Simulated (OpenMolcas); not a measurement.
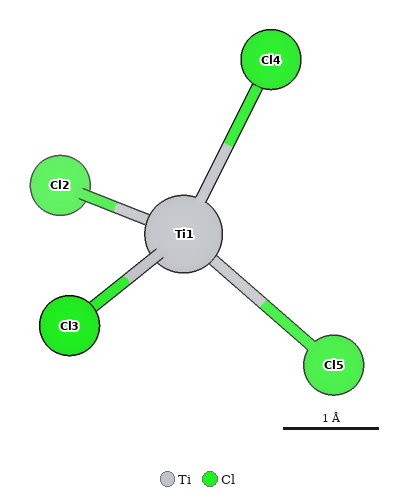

Fig. 1: The input geometry (ball-and-stick view, seen at a tilt; atoms are numbered from 1 in the order of the input). Sticks mark near contacts.

# Excited-state calculation, with input and output: TiCl₄ (charge −1) (part 1 of 4)

System: TiCl₄, charge −1, multiplicity 2, SMILES [Cl][Ti-]([Cl])([Cl])[Cl].
Method: MC-PDFT (ftLSDA)/ANO-RCC-VDZP, DKH2 (OpenMolcas 26.06).

The geometry comes from this level: GFN2-xTB.

**What the program printed**
```
--- Start Module: gateway ---

                                              &GATEWAY

                       available to each process: 1.9 GB of memory, 1 thread

++    Symmetry information:
      ---------------------

                    Character Table for C1

                             E
                    a        1  x, y, xy, Rz, z, xz, Ry, yz, Rx, I
--

++    Basis set information:
      ----------------------

      Basis set label: TI.ANO-RCC...5S4P2D1F.

      Electronic valence basis set:
      ------------------
      Associated Effective Charge  22.000000 au
      Associated Actual Charge     22.000000 au
      Nuclear Model: Point charge

      Shell  nPrim  nBasis  Cartesian Spherical Contaminant
         s      21       5        X
         p      15       4        X
         d      10       2                 X
         f       6       1                 X

      Basis set label: CL.ANO-RCC...4S3P1D.

      Electronic valence basis set:
      ------------------
      Associated Effective Charge  17.000000 au
      Associated Actual Charge     17.000000 au
      Nuclear Model: Point charge

      Shell  nPrim  nBasis  Cartesian Spherical Contaminant
         s      17       4        X
         p      12       3        X
         d       5       1                 X
--

++    Molecular structure info:
      -------------------------

                    ************************************************
                    **** Cartesian Coordinates / bohr, angstrom ****
                    ************************************************

     Center  Label                x              y              z                     x              y              z
        1      TI1              0.000888      -0.003288      -0.000472              0.000470      -0.001740      -0.000250
        2      CL2              0.018897      -0.028743       4.161857              0.010000      -0.015210       2.202360
        3      CL3              3.916930       0.019540      -1.404407              2.072750       0.010340      -0.743180
        4      CL4             -1.977145       3.404285      -1.355463             -1.046260       1.801470      -0.717280
        5      CL5             -1.959570      -3.391794      -1.401515             -1.036960      -1.794860      -0.741650

                    ***************************************
                    *    InterNuclear Distances / bohr    *
                    ***************************************

               1 TI1           2 CL2           3 CL3           4 CL4           5 CL5
    1 TI1      0.000000
    2 CL2      4.162446        0.000000
    3 CL3      4.160160        6.795608        0.000000
    4 CL4      4.166553        6.797844        6.796985        0.000000
    5 CL5      4.157919        6.795260        6.794885        6.796258        0.000000

                    *******************************************
                    *    InterNuclear Distances / angstrom    *
                    *******************************************

               1 TI1           2 CL2           3 CL3           4 CL4           5 CL5
    1 TI1      0.000000
    2 CL2      2.202672        0.000000
    3 CL3      2.201462        3.596081        0.000000
    4 CL4      2.204845        3.597264        3.596810        0.000000
    5 CL5      2.200276        3.595897        3.595698        3.596425        0.000000
--

            Nuclear Potential Energy            614.60750731 au

--- Stop Module: gateway /rc=_RC_ALL_IS_WELL_ ---
--- Module gateway spent 3 seconds ---

--- Start Module: seward ---

                                              &SEWARD

                       available to each process: 1.9 GB of memory, 1 thread

               SEWARD will generate:
                  Multipole Moment integrals up to order  2
                  Kinetic Energy integrals
                  Nuclear Attraction integrals (point charge)
                  One-Electron Hamiltonian integrals
                  Velocity integrals
                  Relativistic Douglas-Kroll-Hess integrals:
                    - Parametrization         : EXP
                    - DKH order of Hamiltonian: 2
                    - DKH order of Properties : 0
                         - multipole moment operators
                         - electric potential operators
                         - contact operators
                  Orbital angular momentum around (  0.0001  -0.0002  -0.0000 )
                  Velocity quadrupole around (  0.0001  -0.0002  -0.0000 )
                  Atomic mean-field integrals
                  RI decomposed two-electron repulsion integrals stored Cholesky style
                   - acCD auxiliary basis
                   - CD Threshold:   1.00E-04

                   Integrals are discarded if absolute value <: 1.00E-14
                   Integral cutoff threshold is set to       <: 1.00E-16

            Nuclear Potential Energy            614.60750731 au

      Basis set specifications :
      Symmetry species         a
      Basis functions          106

--- Stop Module: seward /rc=_RC_ALL_IS_WELL_ ---
--- Module seward spent 5 seconds ---

--- Start Module: rasscf ---

                                              &RASSCF

                       available to each process: 1.9 GB of memory, 1 thread

      Header of the ONEINT file:
      --------------------------

      OrdInt status: non-squared

      Cartesian coordinates in angstrom:
      -----------------------------------------------------
      No.  Label        X            Y            Z
      -----------------------------------------------------
       1   TI1        0.00047000  -0.00174000  -0.00025000
       2   CL2        0.01000000  -0.01521000   2.20236000
       3   CL3        2.07275000   0.01034000  -0.74318000
       4   CL4       -1.04626000   1.80147000  -0.71728000
       5   CL5       -1.03696000  -1.79486000  -0.74165000
      -----------------------------------------------------
      Nuclear repulsion energy =  614.60750731

++    Wave function specifications:
      -----------------------------

      Number of closed shell electrons          90
      Number of electrons in active shells       1
      Max number of holes in RAS1 space          0
      Max nr of electrons in RAS3 space          0
      Number of inactive orbitals               45
      Number of active orbitals                  5
      Number of secondary orbitals              56
      Spin quantum number                      0.5
      State symmetry                             1
--

++    Orbital specifications:
      -----------------------

      Symmetry species                           1
                                                 a
      Frozen orbitals                            0
      Inactive orbitals                         45
      Active orbitals                            5
      RAS1 orbitals                              0
      RAS2 orbitals                              5
      RAS3 orbitals                              0
      Secondary orbitals                        56
      Deleted orbitals                           0
      Number of basis functions                106
--

++    CI expansion specifications:
      ----------------------------

      Number of CSFs                             5
      Number of determinants                     5
      Number of root(s) required                 5
      Root chosen for geometry opt.              5
      CI roots used                              1     2     3     4     5
      weights                                0.200 0.200 0.200 0.200 0.200
      highest root included in the CI            5
      max. size of the explicit Hamiltonian      5
--

++    Optimization specifications:
      ----------------------------

      RASSCF algorithm: LK RI/DF
      Maximum number of macro iterations       200
      Maximum number of SX iterations          100
      Threshold for RASSCF energy            1.000E-08
      Threshold for max MO rotation          1.000E-01
      Threshold for max BLB element          1.000E-04
      Level shift parameter                  5.000E-01
      Make Quasi-Newton update
--

      The MO-coefficients are taken from the file:
      step2.RasOrb
      Title: RASSCF average (pseudo-natural) orbitals

      Total molecular charge   -1.00

      ************************************************************************************************************************
      *                                            Wave function control section                                             *
      ************************************************************************************************************************

                                         RASSCF iterations: Energy and convergence statistics
                                         ----------------------------------------------------

          iter iter root      energy       change     param      element    value   shift minimum  type update hh:mm:ss
 Nr of preliminary CI iterations:   1
      Total energies have been shifted. Add                -2000.00 au
        1   1    3    0  -696.84403305    0.00E+00  -1.83E-06   38  47 1 -2.25E-06   0.48   0.00    SX    NO    0:00:00
        2   1    3    0  -696.84403305   -9.05E-11   8.94E-07   38  47 1 -1.65E-06   0.48   0.00    SX    NO    0:00:00
        3   1    3    0  -696.84403305   -1.86E-11   5.72E-07   38  47 1 -1.06E-06   0.48   0.00    SX    NO    0:00:00
        4   1    3    0  -696.84403305    2.27E-12   3.81E-07   38  47 1 -7.11E-07   0.48   0.00    SX    NO    0:00:00
      Convergence after  4 iterations
        5   1    3    0  -696.84403305   -1.82E-11   3.81E-07   38  47 1 -4.65E-07   0.48   0.00    SX    NO    0:00:00

      ************************************************************************************************************************
                                                      Wave function printout:
                       occupation of active orbitals, and spin coupling of open shells (u,d: Spin up or down)
      ************************************************************************************************************************

      Note: transformation to natural orbitals
      has been made, which may change the order of the CSFs.

      printout of CI-coefficients larger than  0.05 for root  1
      energy=   -2696.861375
      conf/sym  11111     Coeff  Weight
             2  0u000   0.62244 0.38743
             3  00u00  -0.08394 0.00705
             4  000u0   0.64550 0.41667
             5  0000u  -0.43365 0.18805

      printout of CI-coefficients larger than  0.05 for root  2
      energy=   -2696.861371
      conf/sym  11111     Coeff  Weight
             1  u0000   0.86903 0.75521
             2  0u000   0.25255 0.06378
             3  00u00  -0.35567 0.12650
             4  000u0  -0.11531 0.01330
             5  0000u   0.20301 0.04121

      printout of CI-coefficients larger than  0.05 for root  3
      energy=   -2696.832573
      conf/sym  11111     Coeff  Weight
             1  u0000  -0.24652 0.06077
             2  0u000   0.29181 0.08515
             4  000u0   0.29681 0.08810
             5  0000u   0.87516 0.76591

      printout of CI-coefficients larger than  0.05 for root  4
      energy=   -2696.832456
      conf/sym  11111     Coeff  Weight
             2  0u000   0.61619 0.37968
             3  00u00   0.57199 0.32718
             4  000u0  -0.54049 0.29213

      printout of CI-coefficients larger than  0.05 for root  5
      energy=   -2696.832390
      conf/sym  11111     Coeff  Weight
             1  u0000   0.42794 0.18313
             2  0u000  -0.28975 0.08396
             3  00u00   0.73431 0.53921
             4  000u0   0.43566 0.18980
             5  0000u   0.06254 0.00391

      Natural orbitals and occupation numbers for root  1
      sym 1:   0.000000  -0.000000   0.000000   1.000000   0.000000

      Natural orbitals and occupation numbers for root  2
      sym 1:   1.000000   0.000000   0.000000  -0.000000   0.000000

      Natural orbitals and occupation numbers for root  3
      sym 1:   0.000000   0.000000   0.000000   0.000000   1.000000

      Natural orbitals and occupation numbers for root  4
      sym 1:   0.000000   1.000000   0.000000   0.000000  -0.000000

      Natural orbitals and occupation numbers for root  5
      sym 1:   0.000000   0.000000   1.000000   0.000000   0.000000

      ************************************************************************************************************************
      *                                                    Final results                                                     *
      ************************************************************************************************************************

++    Final optimization conditions:
      ------------------------------

      Average CI energy                           -2696.84403305
      RASSCF energy for state  5                  -2696.83239042
      Super-CI energy                                -0.00000000
      RASSCF energy change                           -0.00000000
      Max change in MO coefficients              -3.426E-07
      Max non-diagonal density matrix element     3.814E-07
      Maximum BLB matrix element                 -4.649E-07
      (orbital pair  38,  47 in symmetry   1)
      Norm of electronic gradient            1.202E-01
--

      Final state energy(ies):
      ------------------------

::    RASSCF root number  1 Total energy:  -2696.86137478
::    RASSCF root number  2 Total energy:  -2696.86137116
::    RASSCF root number  3 Total energy:  -2696.83257261
::    RASSCF root number  4 Total energy:  -2696.83245630
::    RASSCF root number  5 Total energy:  -2696.83239042
      Von Neumann Entropy (Root   1) =  0.50000

      Mulliken population analysis for root number:  1
      -----------------------------------------------

++    Molecular charges:
      ------------------

      Mulliken charges per centre
      ---------------------------

                TI1     CL2     CL3     CL4     CL5
      Total   20.6880 17.5782 17.5776 17.5790 17.5772

      N-E      1.3120 -0.5782 -0.5776 -0.5790 -0.5772

      Total electronic charge=   91.000000

      Total            charge=   -1.000000
--

      Expectation values of various properties for root number:  1
      -----------------------------------------------------------

++    Molecular properties:
      ---------------------

      Charge (e):
                      =   -1.0000
      Dipole Moment (debye):
      Origin of the operator (angstrom)=    0.0000   -0.0001   -0.0000
                   X=  9.0295E-03               Y= -3.1830E-02               Z= -5.7093E-03           Total=  3.3575E-02
      Center of Charge (angstrom)
                     X=   -0.00184741               Y=    0.00650652               Z=    0.00117137
      Quadrupole Moment (debye*angstrom):
      Origin of the operator (angstrom)=    0.0000   -0.0001   -0.0000
                  XX= -8.4580E+01              XY=  1.8706E-01              XZ=  3.1180E-01              YY= -8.5047E+01
                  YZ= -1.9865E-01              ZZ= -8.4834E+01
      In traceless form (debye*angstrom)
                  XX=  3.6080E-01              XY=  2.8058E-01              XZ=  4.6770E-01              YY= -3.4006E-01
                  YZ= -2.9798E-01              ZZ= -2.0737E-02
--

      Mulliken spin population analysis for root number:  1
      ---------------------------------------------------

++    Molecular charges:
      ------------------

      Mulliken spin population per centre
      ---------------------------

                TI1     CL2     CL3     CL4     CL5
      Total    0.9375  0.0157  0.0156  0.0156  0.0156

      Total electronic spin=    1.000000
--

      LoProp population analysis for root number:  1
      -----------------------------------------------

++    LoProp analysis:
      ----------------

++    Static properties:
      ------------------

      LoProp Charges per center

                   TI1      CL2      CL3      CL4      CL5
      Nuclear     22.0000  17.0000  17.0000  17.0000  17.0000
      Electronic -20.5319 -17.6173 -17.6165 -17.6184 -17.6159

      Total        1.4681  -0.6173  -0.6165  -0.6184  -0.6159
--

      Natural Bond Order analysis for root number:  1
```

Cost: the OpenMolcas run behind this (5 atoms in its input) took 19 s of wall time on one thread of Arm Neoverse V2. Launch command: `pymolcas step6.inp > step6.log`. The host was shared, so the time is rough.
